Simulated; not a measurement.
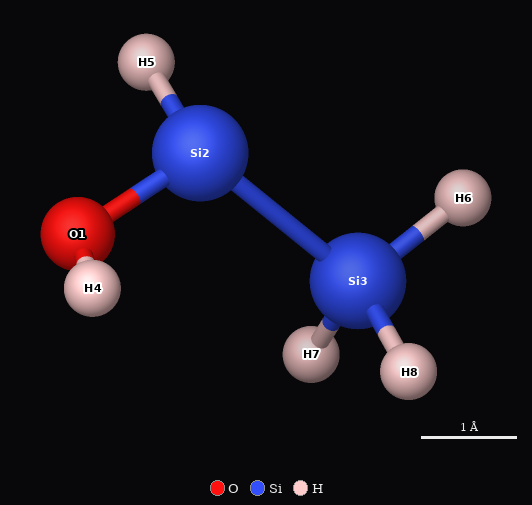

*The input geometry (ball-and-stick view, seen at a tilt; atoms are numbered from 1 in the order of the input).*

Run report: Si2H5O, frequency calculation

Si2H5O, multiplicity 2, SMILES O[SiH][SiH3], computed with HF/6-31G*, UHF.

The geometry was optimised with HF/6-31G*. Figures and captions count atoms from 1; the log counts them from 0 in places.

## Input file
```yaml
crystal:
  periodic: [false, false, false]
  atoms:
    - {symbol: O, position_ang: [-0.927784, 0.879299, -1.743032]}
    - {symbol: Si, position_ang: [0.073094, 1.115281, -0.440994]}
    - {symbol: Si, position_ang: [0.319225, -0.779763, 0.934684]}
    - {symbol: H, position_ang: [-1.846724, 0.728265, -1.573974]}
    - {symbol: H, position_ang: [1.369406, 1.547731, -1.000714]}
    - {symbol: H, position_ang: [1.190266, -0.420735, 2.074390]}
    - {symbol: H, position_ang: [0.914745, -1.936152, 0.230512]}
    - {symbol: H, position_ang: [-1.000129, -1.190927, 1.463227]}
basis:
  gaussian:
    orbitals: "6-31G*"
magnetization:
  spin_polarized: true
  initial_magnetization: 1
hamiltonian:
  xc: hf
phonons:
  temperatures: {t_min: 298.15, t_max: 298.15, t_step: 1}
```

Launch command:
```bash
dft run input.yaml --threads 1 --pin off --max-ram 3480MiB --events-out events.jsonl --progress --plain --runs-dir runs
```

## Output
```
Functional definition: HF
  name "HF"
  exchange = exact_x
  correlation = 0
650 factors; integrals over basis functions are off by at most 6.0e-4 eV
mean field evaluation 1: about -17836.7809 eV, gradient 2.3e1 eV
mean field evaluation 2: about -17836.8332 eV, gradient 2.3e1 eV
mean field evaluation 4: about -17839.4066 eV, gradient 2.3e0 eV
mean field evaluation 8: about -17839.4818 eV, gradient 2.3e-1 eV
mean field -17839.48349264 eV, -655.5889263181 hartree, gradient 1.3e-5 eV, S^2 0.755908; 0 other end points of the search recorded, 0 dependent functions left out
the calculation of the forces begins
reference -17839.48349264 eV, -655.5889263181 hartree; 21, 20 occupied and 42, 43 virtual orbitals, 650 factors
these checks for a lower state are left out or cut short: stability, starts, cluster_reference, orbital_swaps, neighbouring_geometries, increment
650 factors; integrals over basis functions are off by at most 6.0e-4 eV
mean field evaluation 16: about -17839.4832 eV, gradient 1.1e-1 eV
mean field -17839.48327814 eV, -655.5889184356 hartree, gradient 1.0e-6 eV, S^2 0.755912; 0 other end points of the search recorded, 0 dependent functions left out
[... from here on the field's lines of each further geometry are left out, up to the last ...]
the calculation of the forces begins
reference -17839.48347847 eV, -655.5889257974 hartree; 21, 20 occupied and 42, 43 virtual orbitals, 650 factors
these checks for a lower state are left out or cut short: stability, starts, cluster_reference, orbital_swaps, neighbouring_geometries, increment
650 factors; integrals over basis functions are off by at most 6.0e-4 eV
mean field -17839.48347913 eV, -655.5889258219 hartree, gradient 1.3e-6 eV, S^2 0.755909; 0 other end points of the search recorded, 0 dependent functions left out
the calculation of the forces begins
reference -17839.48347913 eV, -655.5889258219 hartree; 21, 20 occupied and 42, 43 virtual orbitals, 650 factors
Total energy: -17839.48349264 eV, -655.5889263181 hartree
Atom 0 at    -0.927784     0.879299    -1.743032 Å, force     0.001461     0.000307     0.000302 eV/Å
Atom 1 at     0.073094     1.115281    -0.440994 Å, force    -0.000918     0.000913    -0.000674 eV/Å
Atom 2 at     0.319225    -0.779763     0.934684 Å, force     0.000652    -0.000956    -0.000583 eV/Å
Atom 3 at    -1.846724     0.728265    -1.573974 Å, force    -0.000556     0.000030     0.000521 eV/Å
Atom 4 at     1.369406     1.547731    -1.000714 Å, force    -0.000505    -0.000994     0.000473 eV/Å
Atom 5 at     1.190266    -0.420735     2.074390 Å, force    -0.000406     0.000696    -0.000111 eV/Å
Atom 6 at     0.914745    -1.936152     0.230512 Å, force     0.000046    -0.000265     0.000198 eV/Å
Atom 7 at    -1.000129    -1.190927     1.463227 Å, force     0.000226     0.000270    -0.000127 eV/Å
Dipole moment:    -0.234503     0.005852     0.196641 e Å
Vibrations: 102.46 173.96 265.60 444.59 453.97 579.23 681.66 831.94 902.42 952.42 1001.68 1025.44 1033.47 2353.30 2356.79 2360.76 2370.72 4138.69 cm⁻¹, zero-point energy 1.365630 eV
```

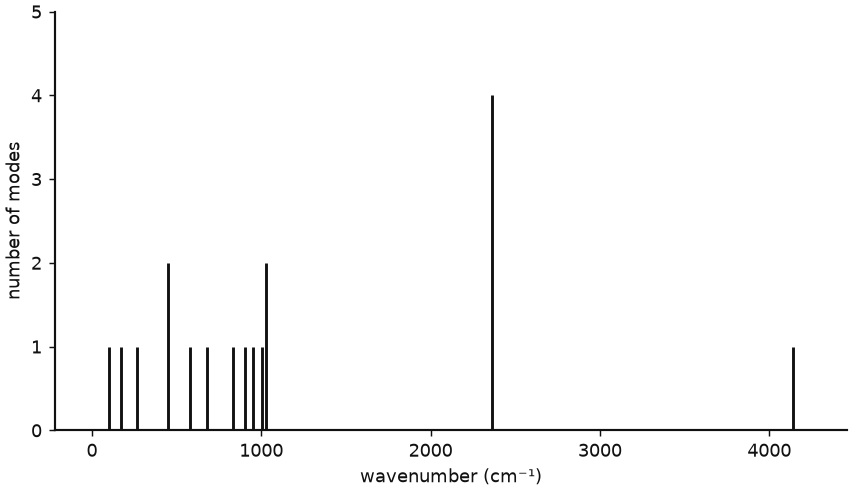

*Harmonic vibrational wavenumbers from the force constants; neighbouring modes closer than 18 cm⁻¹ are counted in one stick.*

18 modes from 102 to 4139 cm⁻¹, none imaginary.

## Summary

- outcome: converged
- total energy: −655.588926 hartree
- basis functions: 63
- largest force: 0.002 eV/Å
- ⟨S²⟩: 0.756
- zero-point energy: 0.050186 hartree
- dipole moment: 1.47 D
- wavenumbers, lowest and highest: 102 and 4139 cm⁻¹
- hardware: 1 thread of Arm Neoverse V2, 24 GiB of memory available, shared host
- wall time: 31 s
- peak memory: 0.12 GiB
